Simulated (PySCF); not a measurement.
# Cl3−, a complex of two parts as drawn: interaction energy

What interaction energy should one expect for `ClCl` with `[Cl-]`?

Programs: PySCF 2.14.0. All values are calculated, for the isolated system unless a continuum is named. Atoms count from 0, parts from 1.

## (1) Starting point

3 atoms, charge -1, multiplicity 1; geometry: GFN2-xTB. Parts: 1 = atoms 0–1, `ClCl`, charge 0; 2 = atom 2, `[Cl-]`, charge -1.

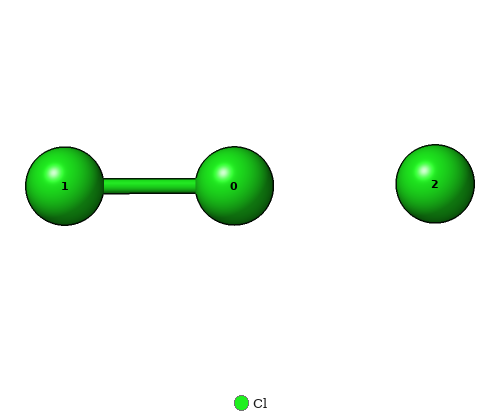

The starting geometry (chlorine green), atoms numbered.

## (2) Geometry optimisation at PBE0-D3(BJ)/def2-TZVPD

The job: settings as JSON, then the geometry in Å.

```
{"job": {"xc": "PBE0", "basis": "def2-TZVPD", "d3": "d3bj", "grid": 3, "kind": "geom", "shake": 0.01}, "charge": -1, "multiplicity": 1, "parts": [{"atoms": "0-1", "charge": 0, "multiplicity": 1}, {"atoms": "2-2", "charge": -1, "multiplicity": 1}]}
Cl     0.958833    -0.461375     0.360475
Cl    -0.916106     0.215712    -0.187790
Cl     3.186873    -1.241927     1.011646
```

Run with:

```bash
OMP_NUM_THREADS=1 python cluster_run.py task.json out
```

One launch serves the whole session: the jobs run in the order shown.

Log:

```text
step   0  E = -1380.26258797  max force = 0.028830
step   1  E = -1380.26823332  max force = 0.002262
step   2  E = -1380.26828051  max force = 0.000763
step   3  E = -1380.26828603  max force = 0.000138
optimisation converged
```

Run time: 17 s. Hardware: 1 thread of Arm Neoverse V2, shared host; peak memory 0.55 GiB.

Relaxation path:

```csv
step,energy from step 0 (eV),largest force component (eV/Å)
0,0.0000,1.4825
1,-0.1536,0.1163
2,-0.1549,0.0392
3,-0.1551,0.0071
```

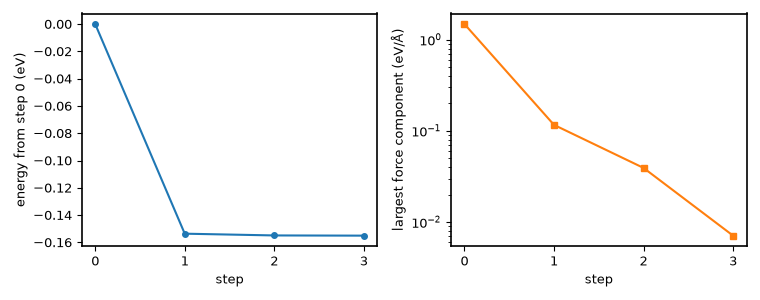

Energy and largest force along the relaxation.

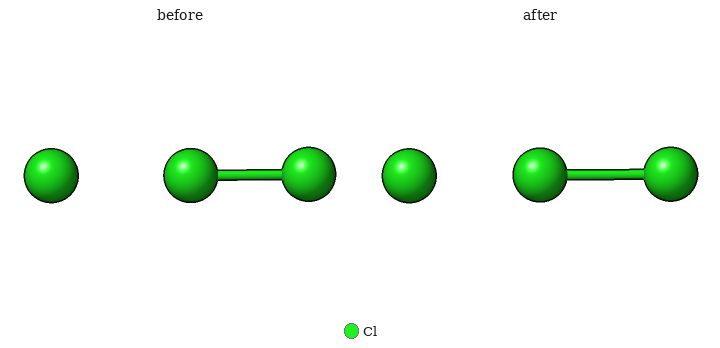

The geometry before (left) and after (right).

Distances of close pairs at the start and the end, largest changes first:

```csv
bond,before (Å),after (Å),change (Å)
Cl0–Cl1,2.067,2.292,+0.225
Cl0–Cl2,2.449,2.295,-0.154
```

The end geometry stands in the next job.

```csv
at the end point,value
point group (found at 0.08 Å tolerance),Dinfh
"rotational constants (GHz, main isotopes)","1.374, 1.374"
```

Contacts at the end point (a selection, picked against the atoms' radii; other short pairs can be missing):

```csv
atoms,distance (Å),kind (by distance and angle),angle (°)
Cl0···Cl2,2.29,halogen bond,180
```

Against the parts relaxed at this level the binding energy is -29.21 kcal/mol, without counterpoise.

## (3) Coupled-cluster interaction energy: CCSD(T) and MP2, 2.29 Å

The job: settings as JSON, then the geometry in Å.

```
{"job": {"kind": "intercc", "basis": "aug-cc-pVDZ", "basis_mid": "aug-cc-pVTZ", "basis_large": "aug-cc-pVQZ"}, "charge": -1, "multiplicity": 1, "parts": [{"atoms": "0-1", "charge": 0, "multiplicity": 1}, {"atoms": "2-2", "charge": -1, "multiplicity": 1}]}
Cl     1.075731    -0.495624     0.394340
Cl    -1.005551     0.245960    -0.215717
Cl     3.159339    -1.237971     1.005084
```

Method: CCSD(T)/aug-cc-pVDZ and MP2/aug-cc-pVTZ, aug-cc-pVQZ counterpoise interaction energy, frozen core, gas phase.

Log:

```text
part 1, own basis, geometry of the cluster
final grid: 23496 points
cycle   1  E = -918.9593607156  dE = -1.722e-01  |g| = 2.057e-01  |ddm| = 1.824e+00
cycle   2  E = -918.9708891299  dE = -1.153e-02  |g| = 7.601e-02  |ddm| = 2.482e-01
cycle   3  E = -918.9723751502  dE = -1.486e-03  |g| = 1.867e-02  |ddm| = 8.256e-02
cycle   4  E = -918.9725343796  dE = -1.592e-04  |g| = 3.398e-03  |ddm| = 2.475e-02
cycle   5  E = -918.9725413602  dE = -6.981e-06  |g| = 7.292e-04  |ddm| = 4.804e-03
cycle   6  E = -918.9725416305  dE = -2.703e-07  |g| = 1.417e-04  |ddm| = 9.188e-04
cycle   7  E = -918.9725416430  dE = -1.257e-08  |g| = 1.672e-05  |ddm| = 3.557e-04
cycle   8  E = -918.9725416432  dE = -1.700e-10  |g| = 1.981e-06  |ddm| = 5.178e-05
converged SCF energy = -918.9725416432

part 2, own basis, geometry of the cluster
final grid: 11752 points
cycle   1  E = -459.5313811503  dE = -2.624e-01  |g| = 3.308e-01  |ddm| = 5.018e-01
cycle   2  E = -459.5679486961  dE = -3.657e-02  |g| = 1.745e-01  |ddm| = 9.729e-01
cycle   3  E = -459.5736707431  dE = -5.722e-03  |g| = 1.447e-02  |ddm| = 1.846e-01
cycle   4  E = -459.5737325466  dE = -6.180e-05  |g| = 2.898e-03  |ddm| = 3.265e-02
cycle   5  E = -459.5737369306  dE = -4.384e-06  |g| = 3.723e-04  |ddm| = 1.275e-02
cycle   6  E = -459.5737370341  dE = -1.035e-07  |g| = 1.955e-05  |ddm| = 2.526e-03
cycle   7  E = -459.5737370343  dE = -2.409e-10  |g| = 2.152e-06  |ddm| = 8.779e-05
converged SCF energy = -459.5737370343

part 1, own basis, relaxed alone
final grid: 23496 points
cycle   1  E = -918.9817038342  dE =  1.350e-01  |g| = 2.498e-01  |ddm| = 1.896e+00
cycle   2  E = -918.9970752850  dE = -1.537e-02  |g| = 1.065e-01  |ddm| = 3.200e-01
cycle   3  E = -918.9997175930  dE = -2.642e-03  |g| = 1.895e-02  |ddm| = 1.041e-01
cycle   4  E = -918.9999263521  dE = -2.088e-04  |g| = 3.690e-03  |ddm| = 2.629e-02
cycle   5  E = -918.9999357184  dE = -9.366e-06  |g| = 4.627e-04  |ddm| = 6.017e-03
cycle   6  E = -918.9999358234  dE = -1.050e-07  |g| = 1.054e-04  |ddm| = 8.562e-04
cycle   7  E = -918.9999358280  dE = -4.627e-09  |g| = 1.376e-05  |ddm| = 2.380e-04
cycle   8  E = -918.9999358281  dE = -1.075e-10  |g| = 1.521e-06  |ddm| = 4.100e-05
converged SCF energy = -918.9999358281

part 2, own basis, relaxed alone: E = -459.5737370343 (as before)

cluster
final grid: 4872 points
cycle   1  E = -1378.5573853851  dE = -9.459e-02  |g| = 1.810e-01  |ddm| = 1.191e+00
cycle   2  E = -1378.5766341634  dE = -1.925e-02  |g| = 8.325e-02  |ddm| = 4.376e-01
cycle   3  E = -1378.5822889965  dE = -5.655e-03  |g| = 5.794e-02  |ddm| = 2.410e-01
cycle   4  E = -1378.5855638306  dE = -3.275e-03  |g| = 1.338e-02  |ddm| = 2.380e-01
cycle   5  E = -1378.5858094392  dE = -2.456e-04  |g| = 3.926e-03  |ddm| = 7.191e-02
cycle   6  E = -1378.5858209237  dE = -1.148e-05  |g| = 8.863e-04  |ddm| = 1.228e-02
cycle   7  E = -1378.5858215216  dE = -5.979e-07  |g| = 1.966e-04  |ddm| = 3.032e-03
cycle   8  E = -1378.5858215496  dE = -2.795e-08  |g| = 5.693e-05  |ddm| = 6.164e-04
cycle   9  E = -1378.5858215515  dE = -1.880e-09  |g| = 1.803e-05  |ddm| = 1.327e-04
cycle  10  E = -1378.5858215517  dE = -1.855e-10  |g| = 7.004e-06  |ddm| = 4.580e-05
converged SCF energy = -1378.5858215517

part 1 in the basis of the cluster
final grid: 4872 points
cycle   1  E = -918.9726222048  dE = -8.189e-05  |g| = 1.498e-03  |ddm| = 1.667e-01
cycle   2  E = -918.9726230225  dE = -8.177e-07  |g| = 1.831e-04  |ddm| = 1.637e-02
cycle   3  E = -918.9726230414  dE = -1.887e-08  |g| = 2.676e-05  |ddm| = 2.220e-03
cycle   4  E = -918.9726230419  dE = -4.901e-10  |g| = 1.624e-05  |ddm| = 1.110e-04
converged SCF energy = -918.9726230419

part 2 in the basis of the cluster
final grid: 4872 points
cycle   1  E = -459.5735211833  dE = -2.989e-05  |g| = 1.268e-03  |ddm| = 7.942e-02
cycle   2  E = -459.5735217428  dE = -5.594e-07  |g| = 2.650e-04  |ddm| = 9.697e-03
cycle   3  E = -459.5735217845  dE = -4.178e-08  |g| = 1.251e-04  |ddm| = 1.451e-03
cycle   4  E = -459.5735217893  dE = -4.781e-09  |g| = 1.659e-05  |ddm| = 3.933e-04
cycle   5  E = -459.5735217896  dE = -2.626e-10  |g| = 1.367e-06  |ddm| = 1.515e-04
converged SCF energy = -459.5735217896

Interaction energy (kcal/mol)
  counterpoise      -38.906
  uncorrected       -40.077
  dispersion part     0.000
  deformation        13.451
  binding           -25.455

Decomposition of the uncorrected value (kcal/mol)
  electrostatic     -62.300
  Pauli             114.534
  orbital           -77.203
  dispersion          0.000
  correlation       -15.108

Charge of each part in the cluster: -0.350 -0.650
part 1, own basis, geometry of the cluster
final grid: 23496 points
cycle   1  E = -918.9657688930  dE = -1.734e-01  |g| = 2.178e-01  |ddm| = 2.041e+00
cycle   2  E = -918.9775307517  dE = -1.176e-02  |g| = 8.377e-02  |ddm| = 6.135e-01
cycle   3  E = -918.9791114934  dE = -1.581e-03  |g| = 2.037e-02  |ddm| = 1.234e-01
cycle   4  E = -918.9792857274  dE = -1.742e-04  |g| = 3.944e-03  |ddm| = 3.905e-02
cycle   5  E = -918.9792949639  dE = -9.237e-06  |g| = 8.865e-04  |ddm| = 1.053e-02
cycle   6  E = -918.9792953461  dE = -3.823e-07  |g| = 1.685e-04  |ddm| = 1.961e-03
cycle   7  E = -918.9792953631  dE = -1.699e-08  |g| = 2.323e-05  |ddm| = 4.092e-04
cycle   8  E = -918.9792953634  dE = -3.009e-10  |g| = 2.802e-06  |ddm| = 6.373e-05
converged SCF energy = -918.9792953634

part 2, own basis, geometry of the cluster
final grid: 11752 points
cycle   1  E = -459.5342451570  dE = -2.626e-01  |g| = 3.296e-01  |ddm| = 7.092e-01
cycle   2  E = -459.5708423922  dE = -3.660e-02  |g| = 1.774e-01  |ddm| = 9.359e-01
cycle   3  E = -459.5765244725  dE = -5.682e-03  |g| = 1.539e-02  |ddm| = 4.004e-01
cycle   4  E = -459.5765884905  dE = -6.402e-05  |g| = 3.203e-03  |ddm| = 3.479e-02
cycle   5  E = -459.5765934595  dE = -4.969e-06  |g| = 4.344e-04  |ddm| = 1.106e-02
cycle   6  E = -459.5765936147  dE = -1.552e-07  |g| = 3.518e-05  |ddm| = 2.672e-03
cycle   7  E = -459.5765936161  dE = -1.445e-09  |g| = 1.941e-06  |ddm| = 2.890e-04
cycle   8  E = -459.5765936161  dE = -2.160e-12  |g| = 1.965e-07  |ddm| = 5.823e-06
converged SCF energy = -459.5765936161

part 1, own basis, relaxed alone
final grid: 23496 points
cycle   1  E = -918.9890164799  dE =  1.328e-01  |g| = 2.621e-01  |ddm| = 2.099e+00
cycle   2  E = -919.0045320515  dE = -1.552e-02  |g| = 1.188e-01  |ddm| = 5.854e-01
cycle   3  E = -919.0073497361  dE = -2.818e-03  |g| = 1.993e-02  |ddm| = 1.538e-01
cycle   4  E = -919.0075784027  dE = -2.287e-04  |g| = 4.261e-03  |ddm| = 3.467e-02
cycle   5  E = -919.0075906756  dE = -1.227e-05  |g| = 5.940e-04  |ddm| = 8.115e-03
cycle   6  E = -919.0075908394  dE = -1.638e-07  |g| = 1.279e-04  |ddm| = 1.915e-03
cycle   7  E = -919.0075908460  dE = -6.615e-09  |g| = 1.907e-05  |ddm| = 2.801e-04
cycle   8  E = -919.0075908462  dE = -1.831e-10  |g| = 2.209e-06  |ddm| = 5.331e-05
converged SCF energy = -919.0075908462

part 2, own basis, relaxed alone: E = -459.5765936161 (as before)

cluster
final grid: 4872 points
cycle   1  E = -1378.5671593230  dE = -9.477e-02  |g| = 1.841e-01  |ddm| = 1.162e+00
cycle   2  E = -1378.5864888239  dE = -1.933e-02  |g| = 8.507e-02  |ddm| = 5.220e-01
cycle   3  E = -1378.5921692217  dE = -5.680e-03  |g| = 5.903e-02  |ddm| = 2.618e-01
cycle   4  E = -1378.5954939768  dE = -3.325e-03  |g| = 1.447e-02  |ddm| = 2.546e-01
cycle   5  E = -1378.5957800935  dE = -2.861e-04  |g| = 4.400e-03  |ddm| = 8.266e-02
cycle   6  E = -1378.5957944130  dE = -1.432e-05  |g| = 1.015e-03  |ddm| = 1.612e-02
cycle   7  E = -1378.5957951626  dE = -7.496e-07  |g| = 2.301e-04  |ddm| = 3.471e-03
cycle   8  E = -1378.5957952015  dE = -3.887e-08  |g| = 6.654e-05  |ddm| = 7.561e-04
cycle   9  E = -1378.5957952040  dE = -2.472e-09  |g| = 2.016e-05  |ddm| = 1.902e-04
cycle  10  E = -1378.5957952042  dE = -2.328e-10  |g| = 8.141e-06  |ddm| = 6.438e-05
converged SCF energy = -1378.5957952042

part 1 in the basis of the cluster
final grid: 4872 points
cycle   1  E = -918.9793508223  dE = -5.358e-05  |g| = 1.300e-03  |ddm| = 3.138e-01
cycle   2  E = -918.9793512884  dE = -4.661e-07  |g| = 1.459e-04  |ddm| = 2.704e-02
cycle   3  E = -918.9793512967  dE = -8.361e-09  |g| = 2.291e-05  |ddm| = 3.133e-03
cycle   4  E = -918.9793512969  dE = -1.650e-10  |g| = 7.549e-06  |ddm| = 1.046e-04
converged SCF energy = -918.9793512969

part 2 in the basis of the cluster
final grid: 4872 points
cycle   1  E = -459.5763685777  dE = -8.624e-06  |g| = 9.530e-04  |ddm| = 8.718e-02
cycle   2  E = -459.5763690005  dE = -4.228e-07  |g| = 2.682e-04  |ddm| = 1.019e-02
cycle   3  E = -459.5763690445  dE = -4.404e-08  |g| = 1.120e-04  |ddm| = 1.481e-03
cycle   4  E = -459.5763690514  dE = -6.858e-09  |g| = 9.546e-06  |ddm| = 6.020e-04
cycle   5  E = -459.5763690515  dE = -9.948e-11  |g| = 9.460e-07  |ddm| = 2.318e-04
converged SCF energy = -459.5763690515

Interaction energy (kcal/mol)
  counterpoise      -40.705
  uncorrected       -41.375
  dispersion part     0.000
  deformation        14.852
  binding           -25.853

Decomposition of the uncorrected value (kcal/mol)
  electrostatic     -61.600
  Pauli             113.849
  orbital           -77.436
  dispersion          0.000
  correlation       -16.188

Charge of each part in the cluster: -0.350 -0.650
part 1 in the basis of the cluster: E(HF) = -918.944113360  E2 = -0.302526954  E(CCSD corr) = -0.330492736  (T) = -0.011803180
part 2 in the basis of the cluster: E(HF) = -459.563741594  E2 = -0.160902482  E(CCSD corr) = -0.172471587  (T) = -0.004449971
cluster: E(HF) = -1378.545708567  E2 = -0.478993010  E(CCSD corr) = -0.507409156  (T) = -0.019224283

Counterpoise interaction energy (kcal/mol)
  hf_small                 -23.753
  mp2_small                -33.520
  ccsd_small               -26.543
  ccsdt_small              -28.407
  hf_large                 -25.147
  mp2_large                -40.705
  hf_middle                -24.898
  mp2_middle               -38.906
  scs_mp2_large            -36.038
  mp2_limit                -41.835
  ccsdt_less_mp2             5.113
  ccsdt_limit_estimate     -36.723
  bsse_mp2_large             0.670
```

Run time: 30 s. Hardware: 1 thread of Arm Neoverse V2, shared host; peak memory 0.53 GiB.

Contacts at this geometry (a selection, picked against the atoms' radii; other short pairs can be missing):

```csv
atoms,distance (Å),kind (by distance and angle),angle (°)
Cl0···Cl2,2.29,halogen bond,180
```

Differences are taken before rounding.

```csv
method,interaction energy (kcal/mol),"from CCSD(T), limit estimate (kcal/mol)"
HF/aug-cc-pVDZ,-23.75,+12.97
MP2/aug-cc-pVDZ,-33.52,+3.20
CCSD/aug-cc-pVDZ,-26.54,+10.18
CCSD(T)/aug-cc-pVDZ,-28.41,+8.32
HF/aug-cc-pVQZ,-25.15,+11.58
MP2/aug-cc-pVQZ,-40.70,-3.98
SCS-MP2/aug-cc-pVQZ,-36.04,+0.68
"MP2, extrapolated",-41.84,-5.11
"CCSD(T), limit estimate",-36.72,0
```

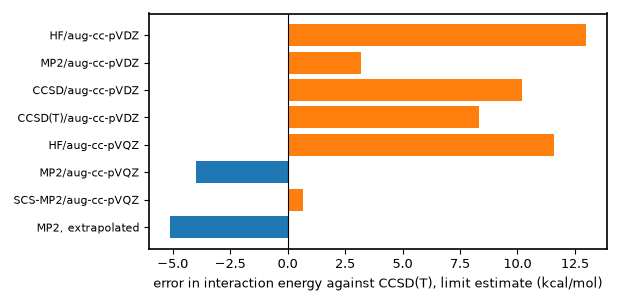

How far each level lands from CCSD(T), limit estimate.

These energies keep the parts at their geometry in the cluster; deforming them to it costs 14.85 kcal/mol (MP2).

(Part 1 of 4 ends here.)
